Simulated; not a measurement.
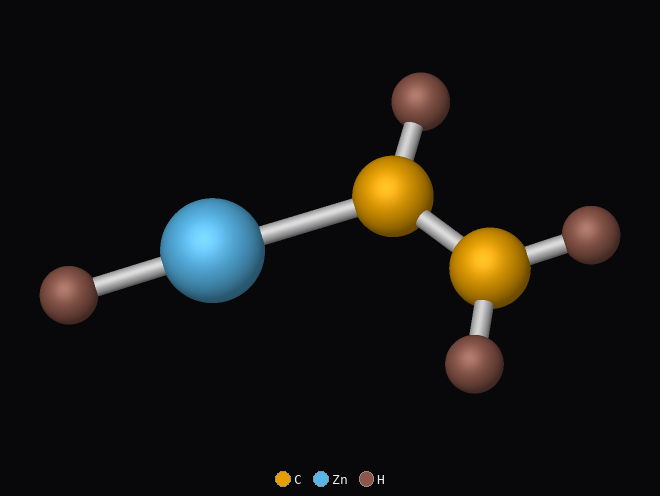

The geometry was computed by an optimisation with PBE0-D4/def2-TZVP. No frequency run is at hand to confirm it as a minimum. Method: RKS B3LYP-D4/def2-TZVPP.

### Estimate the dispersion correction.

−16.6 kJ/mol.

The B3LYP-D4/def2-TZVPP run behind this (7 atoms in its input) took 0.9 s on 2 threads of AMD EPYC 9R45. The host was shared, and the program was a development build.
